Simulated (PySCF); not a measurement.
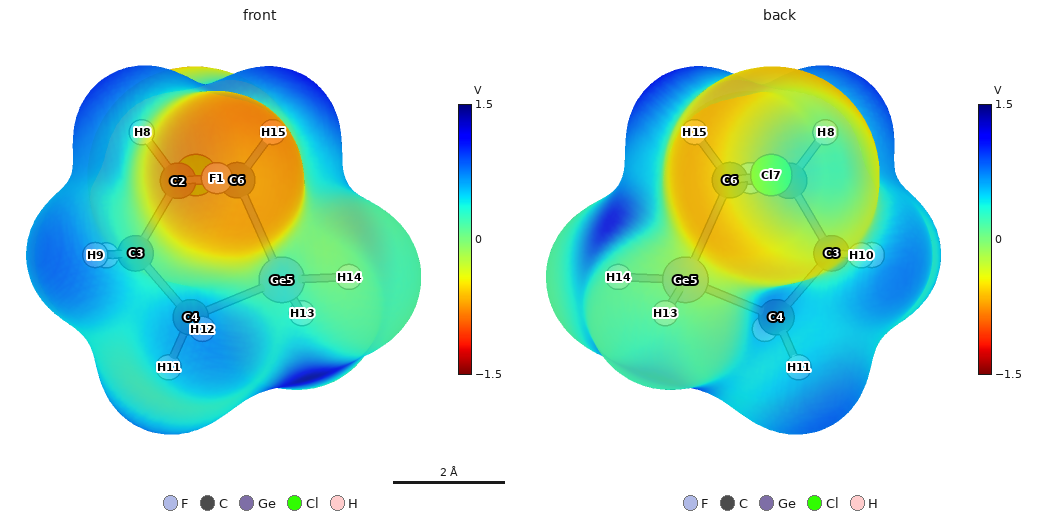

*C$_{4}$H$_{8}$ClFGe. The electrostatic potential painted on the density surface at 0.002 e/bohr³, seen from the front and from behind; the colour scale runs from red (negative) to blue (positive).*

Geometry: GFN2-xTB.

Level of theory: PySCF, PBE0/def2-SVPD, SCF density, gas phase.

Input

```
{"job": {"kind": "uv", "xc": "PBE0", "basis": "def2-SVPD", "nstates": 8, "ntriplets": 3}, "charge": 0, "multiplicity": 1}
F      0.374008    -0.706520    -1.808822
C      0.899367    -0.727124    -0.521298
C     -0.182698    -1.235046     0.421542
C     -1.394247    -0.302836     0.326011
Ge    -0.620149     1.483294    -0.065511
C      1.214975     0.723363    -0.212436
Cl     2.035612     0.845429     1.351509
H      1.779978    -1.378289    -0.547238
H     -0.451529    -2.259221     0.159796
H      0.231278    -1.231731     1.430069
H     -1.988259    -0.338579     1.236815
H     -2.035488    -0.610041    -0.499799
H     -0.676254     2.507064     1.029823
H     -1.073846     2.102288    -1.357071
H      1.882838     1.135941    -0.965301
```

Run with:

```sh
OMP_NUM_THREADS=1 python probes_run.py task.json out
```

> Describe the electrostatic potential map.

The most negative region (about −0.9 V) lies over F1, the most positive (about +1.2 V) over Ge5. Cl7 shows a σ-hole: about +0.3 V at the tip opposite its bond, against about −0.3 V on its flanks.

Time and hardware: the TDDFT PBE0/def2-SVPD run behind this (15 atoms in its input) needed 2.5 min of wall time on one thread of Intel Xeon at 2.5 GHz, with a peak memory of 1 GiB. The host was shared, so the time is rough.
